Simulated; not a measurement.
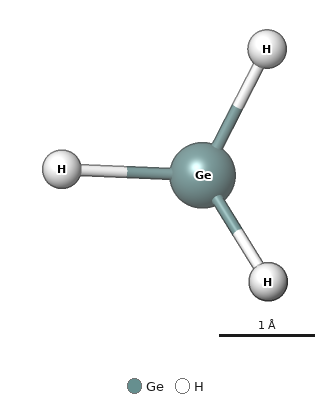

The starting structure (ball-and-stick view, seen at a tilt). Sticks mark near contacts. Bond lengths as drawn: Ge–H 1.54 Å.

**Run report: GeH3, geometry relaxation**

- system: GeH3, multiplicity 2
- method: B3LYP/def2-SVP, UKS

**Output**
```
The last accepted step is kept in runs//last_step.txt (removed where the run ends without a failure and the disk answers)
Functional definition: B3LYP
  name "B3LYP"
  parameter a0 = 0.2
  parameter ax = 0.72
  parameter ac = 0.81
  exchange = (1 - a0 - ax)*slater_x + ax*b88_x + a0*exact_x
  correlation = (1 - ac)*vwn_rpa_c + ac*lyp_c
512 factors; integrals over basis functions are off by at most 1.4e-4 eV
mean field evaluation 1: about -56559.3577 eV, gradient 1.1e1 eV
mean field evaluation 2: about -56559.5824 eV, gradient 9.4e0 eV
mean field evaluation 4: about -56559.7574 eV, gradient 1.7e-1 eV
mean field evaluation 8: about -56559.7593 eV, gradient 5.3e-3 eV
mean field -56559.75926776 eV, -2078.5328155082 hartree, gradient 2.7e-5 eV, S^2 0.750975; 0 other end points of the search recorded, 0 dependent functions left out
the calculation of the forces begins
reference -56559.75945786 eV, -2078.5328224944 hartree; 18, 17 occupied and 29, 30 virtual orbitals, 512 factors
relax step   1: F+E_penalty+E_count = -56559.75926776 eV  Δ(F+E_penalty+E_count) = +0.000e0 eV  max|allowed force component| = 2.491e-1 eV/Å  Δτ_max = 0.0000 Å  (23 SCF iters, accepted)
these checks for a lower state are left out or cut short: starts, cluster_reference, orbital_swaps, neighbouring_geometries, increment
512 factors; integrals over basis functions are off by at most 1.4e-4 eV
mean field evaluation 16: about -56559.7698 eV, gradient 2.8e-2 eV
mean field -56559.76980661 eV, -2078.5332028038 hartree, gradient 2.0e-5 eV, S^2 0.751057; 0 other end points of the search recorded, 0 dependent functions left out
the calculation of the forces begins
reference -56559.76999763 eV, -2078.5332098237 hartree; 18, 17 occupied and 29, 30 virtual orbitals, 512 factors
relax step   2: F+E_penalty+E_count = -56559.76980661 eV  Δ(F+E_penalty+E_count) = -1.054e-2 eV  max|allowed force component| = 7.112e-2 eV/Å  Δτ_max = 0.0511 Å  (24 SCF iters, accepted)
these checks for a lower state are left out or cut short: starts, cluster_reference, orbital_swaps, neighbouring_geometries, increment
512 factors; integrals over basis functions are off by at most 1.5e-4 eV
mean field -56559.77058176 eV, -2078.5332312903 hartree, gradient 1.7e-5 eV, S^2 0.750996; 0 other end points of the search recorded, 0 dependent functions left out
the calculation of the forces begins
reference -56559.77077252 eV, -2078.5332383007 hartree; 18, 17 occupied and 29, 30 virtual orbitals, 512 factors
relax step   3: F+E_penalty+E_count = -56559.77058176 eV  Δ(F+E_penalty+E_count) = -7.752e-4 eV  max|allowed force component| = 1.190e-1 eV/Å  Δτ_max = 0.0274 Å  (25 SCF iters, accepted)
these checks for a lower state are left out or cut short: starts, cluster_reference, orbital_swaps, neighbouring_geometries, increment
512 factors; integrals over basis functions are off by at most 1.4e-4 eV
mean field -56559.77175314 eV, -2078.5332743377 hartree, gradient 3.0e-5 eV, S^2 0.751020; 0 other end points of the search recorded, 0 dependent functions left out
the calculation of the forces begins
reference -56559.77194390 eV, -2078.5332813480 hartree; 18, 17 occupied and 29, 30 virtual orbitals, 512 factors
relax step   4: F+E_penalty+E_count = -56559.77175314 eV  Δ(F+E_penalty+E_count) = -1.171e-3 eV  max|allowed force component| = 7.985e-3 eV/Å  Δτ_max = 0.0105 Å  (24 SCF iters, accepted)
512 factors; integrals over basis functions are off by at most 1.4e-4 eV
mean field evaluation 32: about -56559.6079 eV, gradient 9.3e0 eV
```

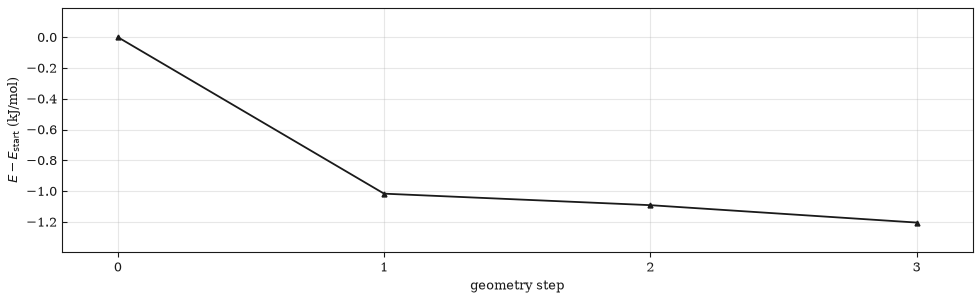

Progress of the relaxation, step by step (the first geometry is step 0 here and step 1 in the log).

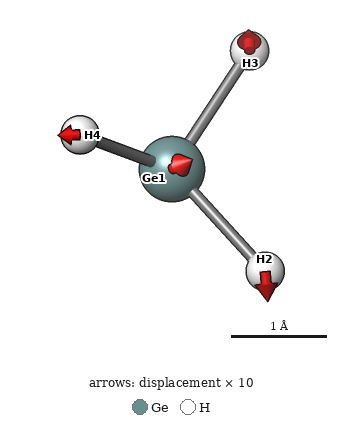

The starting structure with the displacements as red arrows, magnified 10 times (ball-and-stick view, seen at a tilt). The two geometries are laid on each other by the best rigid fit. The energy falls by 1.20 kJ/mol in 3 geometry steps. The largest force component goes from 0.25 to 0.008 eV/Å. The atom that moves furthest after the best rigid fit is Ge1 (0.034 Å). Largest moves by element: Ge 0.034 Å, H 0.033 Å. Distances before and after: Ge1–H2 1.538 → 1.548 Å. Among the angles that change: H2–Ge1–H3 107.9° → 110.7°. (Atoms are counted from 1 in the order of the input.)

```
mean field -56559.77175314 eV, -2078.5332743377 hartree, gradient 3.0e-5 eV, S^2 0.751020; 1 other end points of the search recorded, 0 dependent functions left out
the calculation of the forces begins
reference -56559.77194390 eV, -2078.5332813480 hartree; 18, 17 occupied and 29, 30 virtual orbitals, 512 factors
Total energy: -56559.77194390 eV, -2078.5332813480 hartree
Atom 0 at    -0.135269     0.826064    -0.428420 Å, force    -0.001742     0.004408    -0.002533 eV/Å
Atom 1 at    -0.553003     0.536058    -1.890690 Å, force     0.001753     0.002376     0.007985 eV/Å
Atom 2 at    -1.280190     1.533282     0.336984 Å, force     0.006002    -0.003434    -0.004994 eV/Å
Atom 3 at     1.156362     1.678496    -0.388373 Å, force    -0.006012    -0.003350    -0.000458 eV/Å
Dipole moment:     0.001622    -0.007702     0.003975 e Å
```

**Trajectory as extended XYZ (Å, eV, eV/Å), 4 frames, from step=1 to step=4**
```
4
Properties=species:S:1:pos:R:3:forces:R:3 step=1 energy=-56559.75927
Ge   -0.1231    0.7985   -0.4122   -0.0926   0.0539  -0.0525
H    -0.5562    0.5606   -1.8683   -0.0152  -0.1472  -0.1930
H    -1.2661    1.5343    0.3067   -0.1412   0.0257   0.1949
H     1.1333    1.6805   -0.3967    0.2491   0.0676   0.0506
4
Properties=species:S:1:pos:R:3:forces:R:3 step=2 energy=-56559.76981
Ge   -0.1399    0.8403   -0.4363    0.0128  -0.0711   0.0361
H    -0.5513    0.5262   -1.8976    0.0003   0.0593   0.0554
H    -1.2845    1.5316    0.3483    0.0415   0.0033  -0.0700
H     1.1635    1.6758   -0.3849   -0.0546   0.0085  -0.0215
4
Properties=species:S:1:pos:R:3:forces:R:3 step=3 energy=-56559.77058
Ge   -0.1334    0.8169   -0.4237   -0.0235   0.1190  -0.0609
H    -0.5540    0.5384   -1.8935    0.0251  -0.0023   0.0850
H    -1.2819    1.5366    0.3363    0.0629  -0.0542  -0.0310
H     1.1572    1.6820   -0.3897   -0.0645  -0.0625   0.0069
4
Properties=species:S:1:pos:R:3:forces:R:3 step=4 energy=-56559.77175
Ge   -0.1353    0.8261   -0.4284   -0.0017   0.0044  -0.0025
H    -0.5530    0.5361   -1.8907    0.0018   0.0024   0.0080
H    -1.2802    1.5333    0.3370    0.0060  -0.0034  -0.0050
H     1.1564    1.6785   -0.3884   -0.0060  -0.0034  -0.0005
```

This output came from the following input.

**Input**
```yaml
crystal:
  periodic: [false, false, false]
  atoms:
    - {symbol: Ge, position_ang: [-0.123100, 0.798500, -0.412200]}
    - {symbol: H, position_ang: [-0.556200, 0.560600, -1.868300]}
    - {symbol: H, position_ang: [-1.266100, 1.534300, 0.306700]}
    - {symbol: H, position_ang: [1.133300, 1.680500, -0.396700]}
basis:
  gaussian: {orbitals: def2-SVP}
total_charge: 0
magnetization: {spin_polarized: true, initial_magnetization: 1}
hamiltonian: {xc: {name: B3LYP}}
relax: {}
```

Command:
```bash
dft run input.yaml --threads 1 --pin off --max-ram 3480MiB --events-out events.jsonl --progress --plain --runs-dir runs
```

**Key numbers**

- outcome: converged
- total energy: −2078.533281 hartree
- basis functions: 47
- largest force: 0.009 eV/Å
- ⟨S²⟩: 0.751
- SCF solution under orbital rotations: stable
- dipole moment: 0.04 D
- hardware: 1 thread of Arm Neoverse V1, 24 GiB of memory available, shared host
- wall time: 6.6 s
- peak memory: 0.11 GiB
